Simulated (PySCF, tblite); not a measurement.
# C₅H₁₂F₂GeO: geometry, infrared bands and NMR shifts

Aim: predict the infrared bands and NMR shifts of C₅H₁₂F₂GeO (`CC(C)O[C@@H]([GeH3])C(F)F`).

Programs: tblite 0.8.0 and PySCF 2.14.0, with density-fitted response routines of our own. Each step states its level of theory. These are calculated values for one molecule in the gas phase, unless marked as measured. Atoms count from 0, in the outputs and in this text.

## 1. The molecule as given

21 atoms, charge 0, multiplicity 1; geometry from: force field or distance geometry start.

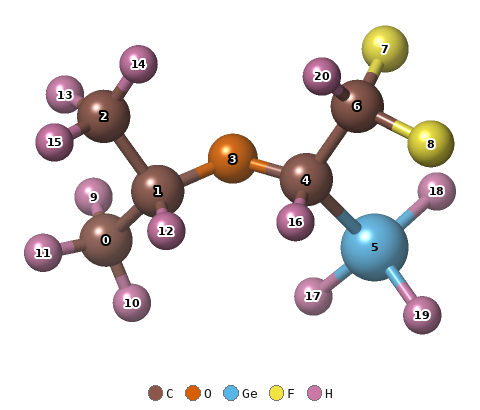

The starting geometry (carbon brown, oxygen orange, germanium blue, fluorine yellow, hydrogen pink), atoms numbered; sticks join atoms by distance.

## 2. Geometry optimisation with GFN2-xTB

What the job is given:

```
{"job": {"kind": "relax", "xc": "GFN2-xTB", "basis": "xTB"}, "charge": 0, "multiplicity": 1}
C     -1.634900     0.154800    -1.722200
C     -1.133900    -0.277500    -0.386800
C     -2.297900    -0.146900     0.572400
O     -0.106800     0.501700     0.111400
C      1.040300    -0.163800     0.477400
Ge     2.444700     0.477300    -0.717800
C      1.457300    -0.016100     1.909800
F      1.700400     1.265100     2.322400
F      2.683300    -0.704800     2.005300
H     -1.943600     1.216600    -1.627000
H     -0.958600    -0.061100    -2.558900
H     -2.561900    -0.448600    -1.911200
H     -0.902000    -1.359800    -0.424800
H     -2.910100     0.748500     0.261300
H     -2.029100    -0.131900     1.634400
H     -2.978100    -1.025800     0.372800
H      0.994500    -1.264400     0.304700
H      1.800100     0.853900    -2.072800
H      3.203100     1.696100    -0.126400
H      3.389100    -0.728700    -0.985000
H      0.735200    -0.567900     2.560400
```

Started as:

```sh
> OMP_NUM_THREADS=1 python probes_run.py task.json out
```

This one command runs all jobs of the session in turn.

What it wrote:

```text
step      E/eV     max force
  0    -877.59940    2.426
  1    -877.88551    1.066
  2    -878.02037    0.832
  3    -878.07617    0.690
  4    -878.12212    0.389
  5    -878.14148    0.381
  6    -878.16665    0.303
  7    -878.18825    0.359
  8    -878.20803    0.304
  9    -878.22138    0.324
 10    -878.23253    0.323
 11    -878.24387    0.283
 12    -878.25416    0.230
 13    -878.26132    0.179
 14    -878.26657    0.209
 15    -878.27135    0.190
 16    -878.27582    0.159
 17    -878.27938    0.136
 18    -878.28188    0.108
 19    -878.28396    0.107
 20    -878.28634    0.123
 21    -878.28916    0.154
 22    -878.29211    0.179
 23    -878.29470    0.125
 24    -878.29677    0.093
 25    -878.29846    0.089
 26    -878.29986    0.094
 27    -878.30092    0.076
 28    -878.30164    0.064
 29    -878.30224    0.057
 30    -878.30298    0.072
 31    -878.30403    0.086
 32    -878.30539    0.094
 33    -878.30698    0.101
 34    -878.30881    0.119
 35    -878.31098    0.131
 36    -878.31363    0.130
 37    -878.31673    0.120
 38    -878.32002    0.125
 39    -878.32336    0.137
 40    -878.32675    0.153
 41    -878.32964    0.145
 42    -878.33038    0.184
 43    -878.33303    0.133
 44    -878.33431    0.109
 45    -878.33637    0.086
 46    -878.33778    0.096
 47    -878.33930    0.079
 48    -878.34061    0.087
 49    -878.34215    0.083
 50    -878.34378    0.092
 51    -878.34503    0.101
 52    -878.34634    0.075
 53    -878.34774    0.077
 54    -878.34971    0.115
 55    -878.35276    0.166
 56    -878.35556    0.156
 57    -878.35767    0.109
 58    -878.35946    0.129
 59    -878.36183    0.128
 60    -878.36388    0.097
 61    -878.36597    0.094
 62    -878.36709    0.088
 63    -878.36964    0.094
 64    -878.37195    0.136
 65    -878.37447    0.156
 66    -878.37640    0.143
 67    -878.37836    0.121
 68    -878.38088    0.142
 69    -878.38490    0.166
 70    -878.39003    0.154
 71    -878.39424    0.143
 72    -878.39885    0.155
 73    -878.40193    0.142
 74    -878.40460    0.108
 75    -878.40670    0.161
 76    -878.40900    0.125
 77    -878.41145    0.109
 78    -878.41475    0.083
 79    -878.41606    0.086
 80    -878.41842    0.076
 81    -878.41969    0.064
 82    -878.42101    0.065
 83    -878.42218    0.074
 84    -878.42332    0.073
 85    -878.42436    0.074
 86    -878.42540    0.069
 87    -878.42642    0.067
 88    -878.42747    0.074
 89    -878.42858    0.077
 90    -878.42980    0.086
 91    -878.43114    0.084
 92    -878.43256    0.088
 93    -878.43395    0.082
 94    -878.43525    0.079
 95    -878.43626    0.078
 96    -878.43693    0.074
 97    -878.43755    0.066
 98    -878.43812    0.060
 99    -878.43891    0.046
100    -878.43938    0.046
101    -878.44008    0.045
102    -878.44064    0.044
103    -878.44124    0.058
104    -878.44182    0.072
105    -878.44242    0.062
106    -878.44304    0.066
107    -878.44369    0.042
108    -878.44433    0.064
109    -878.44500    0.052
110    -878.44565    0.053
111    -878.44622    0.052
112    -878.44667    0.047
113    -878.44708    0.038
114    -878.44744    0.043
115    -878.44775    0.032
116    -878.44796    0.031
117    -878.44813    0.034
118    -878.44830    0.038
119    -878.44856    0.053
120    -878.44884    0.051
121    -878.44914    0.050
122    -878.44947    0.062
123    -878.44977    0.050
124    -878.44996    0.026
125    -878.45005    0.023
126    -878.45014    0.023
127    -878.45024    0.033
128    -878.45040    0.032
129    -878.45058    0.033
130    -878.45074    0.029
131    -878.45088    0.029
132    -878.45102    0.039
133    -878.45117    0.033
134    -878.45134    0.026
135    -878.45150    0.026
136    -878.45164    0.026
137    -878.45178    0.028
138    -878.45194    0.035
139    -878.45211    0.031
140    -878.45225    0.024
141    -878.45234    0.017
142    -878.45241    0.019
143    -878.45249    0.026
144    -878.45260    0.026
145    -878.45270    0.022
146    -878.45280    0.018
147    -878.45290    0.020
148    -878.45301    0.028
149    -878.45317    0.035
150    -878.45336    0.034
151    -878.45357    0.037
152    -878.45376    0.034
153    -878.45398    0.030
154    -878.45426    0.033
155    -878.45459    0.036
156    -878.45494    0.033
157    -878.45522    0.030
158    -878.45542    0.040
159    -878.45559    0.039
160    -878.45574    0.024
161    -878.45587    0.018
162    -878.45597    0.022
163    -878.45605    0.027
164    -878.45612    0.022
165    -878.45620    0.021
166    -878.45629    0.022
167    -878.45640    0.030
168    -878.45651    0.031
169    -878.45669    0.024
170    -878.45690    0.026
171    -878.45713    0.032
172    -878.45743    0.055
173    -878.45781    0.051
174    -878.45851    0.064
175    -878.45903    0.077
176    -878.46010    0.093
177    -878.46170    0.110
178    -878.46251    0.180
179    -878.46386    0.072
180    -878.46432    0.053
181    -878.46474    0.040
182    -878.46528    0.049
183    -878.46565    0.035
184    -878.46594    0.048
185    -878.46619    0.046
186    -878.46650    0.067
187    -878.46693    0.054
188    -878.46722    0.043
189    -878.46755    0.042
190    -878.46784    0.059
191    -878.46814    0.078
192    -878.46853    0.067
193    -878.46903    0.049
194    -878.46936    0.055
195    -878.46974    0.047
196    -878.47008    0.064
197    -878.47022    0.064
198    -878.47089    0.084
199    -878.47154    0.057
200    -878.47231    0.116
201    -878.47313    0.072
202    -878.47373    0.047
203    -878.47425    0.091
204    -878.47540    0.060
205    -878.47626    0.064
206    -878.47705    0.070
207    -878.47739    0.055
208    -878.47786    0.042
209    -878.47819    0.030
210    -878.47848    0.032
211    -878.47885    0.026
212    -878.47920    0.033
213    -878.47948    0.037
214    -878.47971    0.036
215    -878.47996    0.041
216    -878.48029    0.042
217    -878.48056    0.030
218    -878.48075    0.032
219    -878.48088    0.020
220    -878.48100    0.018
221    -878.48111    0.018
222    -878.48118    0.018
223    -878.48124    0.016
224    -878.48129    0.022
225    -878.48135    0.024
226    -878.48141    0.020
227    -878.48146    0.014
228    -878.48150    0.012
229    -878.48153    0.011
230    -878.48156    0.013
231    -878.48160    0.016
232    -878.48166    0.021
233    -878.48174    0.027
234    -878.48185    0.027
235    -878.48199    0.026
236    -878.48216    0.027
237    -878.48237    0.028
238    -878.48258    0.035
239    -878.48276    0.037
240    -878.48288    0.027
241    -878.48297    0.023
242    -878.48303    0.029
243    -878.48309    0.020
244    -878.48316    0.016
245    -878.48321    0.013
246    -878.48326    0.013
247    -878.48330    0.012
248    -878.48334    0.010
```

It took 1.4 s on 1 thread of AMD EPYC 9R45, shared host.

Step by step: (not every step is listed)

```csv
step,energy from step 0 (eV),largest force (eV/Å)
0,0.0000,2.4261
1,-0.2861,1.0656
2,-0.4210,0.8318
3,-0.4768,0.6897
4,-0.5227,0.3885
5,-0.5421,0.3806
6,-0.5673,0.3026
7,-0.5889,0.3593
8,-0.6086,0.3039
31,-0.7046,0.0858
54,-0.7503,0.1146
77,-0.8120,0.1094
100,-0.8400,0.0458
123,-0.8504,0.0504
146,-0.8534,0.0177
169,-0.8573,0.0238
192,-0.8691,0.0674
215,-0.8806,0.0413
238,-0.8832,0.0354
243,-0.8837,0.0199
244,-0.8838,0.0157
245,-0.8838,0.0130
246,-0.8839,0.0130
247,-0.8839,0.0121
248,-0.8839,0.0100
```

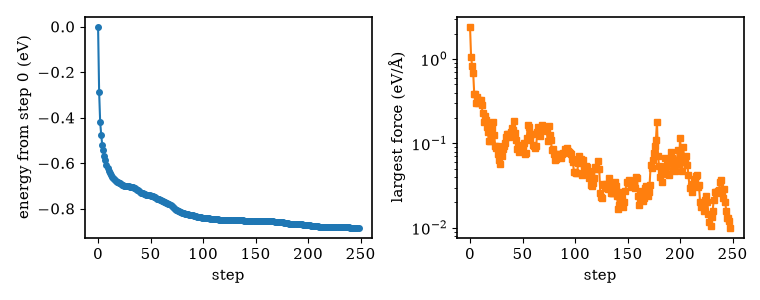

Energy and force, step by step.

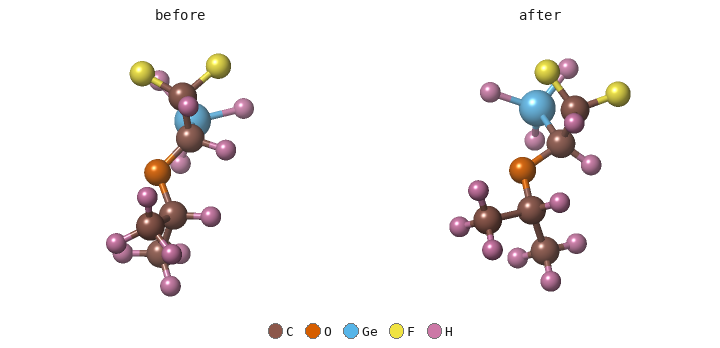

The geometry before (left) and after (right).

Close pairs (by a distance rule), those that changed most:

```csv
bond,before (Å),after (Å),change (Å)
Ge5–H18,1.553,1.484,-0.069
Ge5–H19,1.555,1.491,-0.064
C6–F8,1.409,1.354,-0.055
Ge5–H17,1.547,1.495,-0.052
C1–O3,1.382,1.427,+0.045
C2–H15,1.129,1.086,-0.043
C2–H13,1.128,1.086,-0.042
C0–C1,1.490,1.528,+0.038
```

The final coordinates are the input of the step that follows.

## 3. Harmonic vibrations with GFN2-xTB

What the job is given:

```
{"job": {"kind": "ir", "xc": "GFN2-xTB", "basis": "xTB"}, "charge": 0, "multiplicity": 1}
C     -1.632467    -0.523816    -1.522399
C     -1.297332    -0.226944    -0.061107
C     -2.363905     0.649254     0.585321
O     -0.063910     0.483331     0.037477
C      1.112029    -0.285352     0.029795
Ge     2.498196     1.044044    -0.471869
C      1.452615    -0.836233     1.402141
F      2.061953     0.127406     2.146112
F      2.367298    -1.826608     1.271771
H     -1.689956     0.408120    -2.078721
H     -0.867851    -1.151241    -1.975196
H     -2.586399    -1.039180    -1.588156
H     -1.215350    -1.175660     0.491717
H     -2.429846     1.593095     0.051496
H     -2.101160     0.857032     1.619203
H     -3.328839     0.151497     0.554384
H      1.040500    -1.140121    -0.651541
H      2.350788     1.315622    -1.934520
H      2.212451     2.281044     0.295976
H      3.869343     0.530655    -0.188709
H      0.602920    -1.219002     1.986353
```

What it wrote:

```text
mode    cm-1     km/mol
  1      33.0      1.72
  2      37.5      0.22
  3      65.1      0.79
  4      97.8      0.74
  5     136.8      4.38
  6     159.9      1.52
  7     164.1      0.01
  8     197.3      2.11
  9     213.8      0.58
 10     248.1      9.02
 11     328.9      3.79
 12     400.2      3.45
 13     422.5      4.92
 14     450.1     43.30
 15     488.5     40.12
 16     512.0     16.32
 17     564.4      7.16
 18     591.2     35.61
 19     729.4    144.99
 20     748.4    202.36
 21     829.1    106.77
 22     849.9     96.57
 23     874.4      7.52
 24     937.2      1.12
 25     944.2     75.95
 26     947.9     44.01
 27     970.6      5.23
 28    1028.2     86.67
 29    1084.1    166.97
 30    1099.2     10.34
 31    1130.0     58.34
 32    1143.6      3.21
 33    1161.4     35.72
 34    1181.2     13.22
 35    1244.1     20.52
 36    1267.5     23.99
 37    1294.5     15.45
 38    1318.7     15.83
 39    1327.1     24.97
 40    1394.5     13.73
 41    1406.4     11.18
 42    1472.2      1.60
 43    1484.7      2.57
 44    1487.0      2.25
 45    1497.3      5.25
 46    2018.0    116.35
 47    2096.5    420.70
 48    2149.1    342.82
 49    2854.6     64.86
 50    2898.9     49.33
 51    2900.9     50.40
 52    3031.8     31.40
 53    3045.1      3.85
 54    3046.6      8.69
 55    3049.3     22.94
 56    3051.3     54.21
 57    3055.4     27.82
```

It took 0.65 s on 1 thread of AMD EPYC 9R45, shared host.

Which atoms move in the most intense modes:

```csv
cm⁻¹,km/mol,atoms
729,145.0,"C4 39 %, H17 13 %, H16 12 %, H19 11 %"
748,202.4,"H18 34 %, H19 27 %, H17 19 %, C4 15 %"
829,106.8,"H19 52 %, H17 26 %, H18 17 %"
850,96.6,"H18 43 %, H17 40 %"
1084,167.0,"O3 28 %, C4 24 %, C6 24 %, F8 10 %"
2018,116.3,"H17 57 %, H19 32 %, H18 10 %"
2096,420.7,"H19 58 %, H17 39 %"
2149,342.8,H18 87 %
```

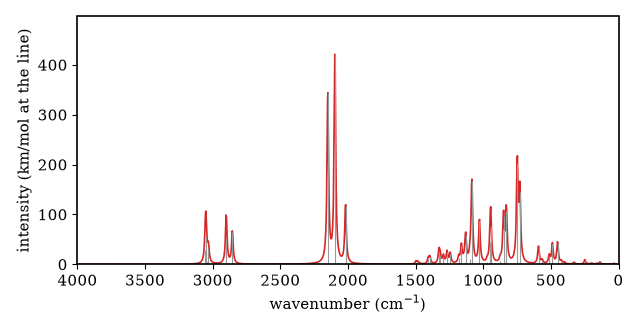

The infrared spectrum from these modes, unscaled. Lines are broadened to a width of 14 cm⁻¹ (Lorentzian).

[end of part 1 of 2]
